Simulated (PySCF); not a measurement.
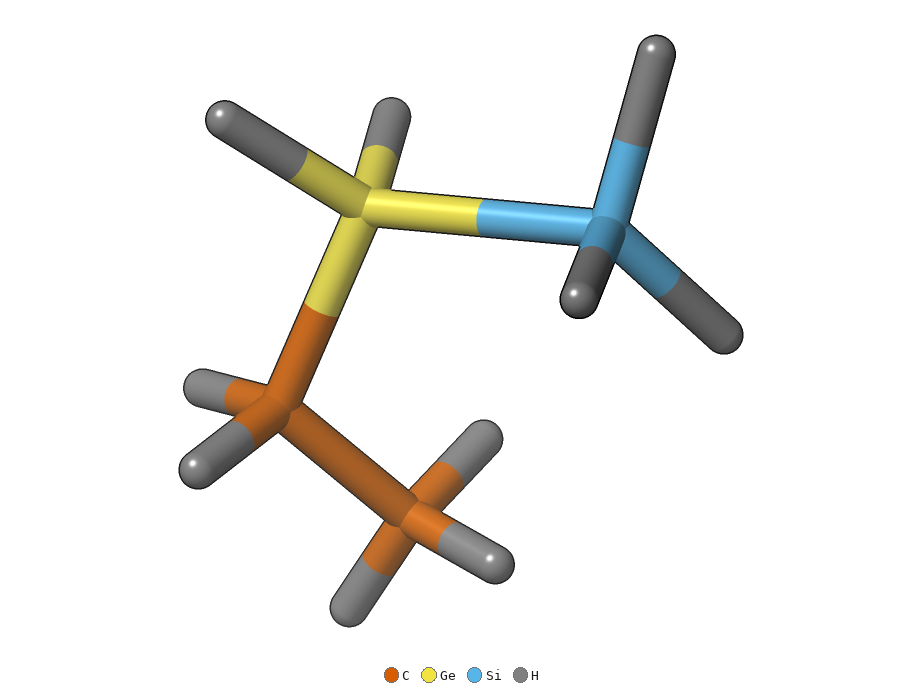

Geometry: a distorted geometry made from a computed GFN2-xTB structure, not a minimum. Properties computed with CAM-B3LYP/def2-SVPD, gas phase (PySCF 2.14.0). Excitations: vertical, linear response.

Predict the main results.

The species is C₂H₁₀GeSi (`C[CH2][GeH2][SiH3]`).
- dipole moment: 0.70 D
- HOMO energy (Kohn–Sham orbital): −9.16 eV
- LUMO energy (Kohn–Sham orbital): 0.80 eV
- HOMO–LUMO gap: 9.96 eV
- mean static polarisability: 92.8 bohr³
- lowest vertical singlet excitation: 6.94 eV
- its oscillator strength: 0.034
- brightest of the 5 lowest singlets: 7.63 eV
- its oscillator strength: 0.16

The TDDFT CAM-B3LYP/def2-SVPD run behind this (14 atoms in its input) took 24 s (wall time) on one thread (processor not recorded).
